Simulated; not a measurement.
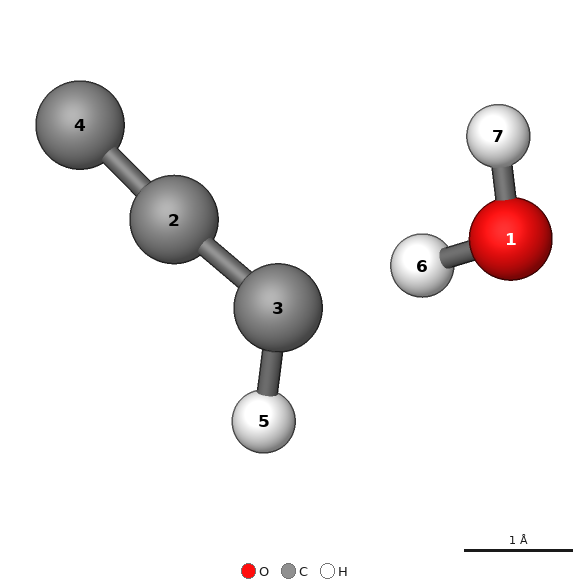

Atoms carry their numbers in the input. The species has charge −1 and is a spin singlet. The geometry was computed by an optimisation with PBE-D4/def2-SVPD. No frequency run is at hand to confirm it as a minimum.

Which atoms are bonded, and how long are the bonds?

| bond | length (Å) |
| --- | --- |
| O1–H6 | 1.053 |
| O1–H7 | 0.972 |
| C2–C3 | 1.354 |
| C2–C4 | 1.297 |
| C3–H5 | 1.123 |

The calculation behind this (7 atoms in its input) needed 35 s of wall time on 2 threads of Arm Neoverse V2. The host was shared with other jobs. The program was a development build.
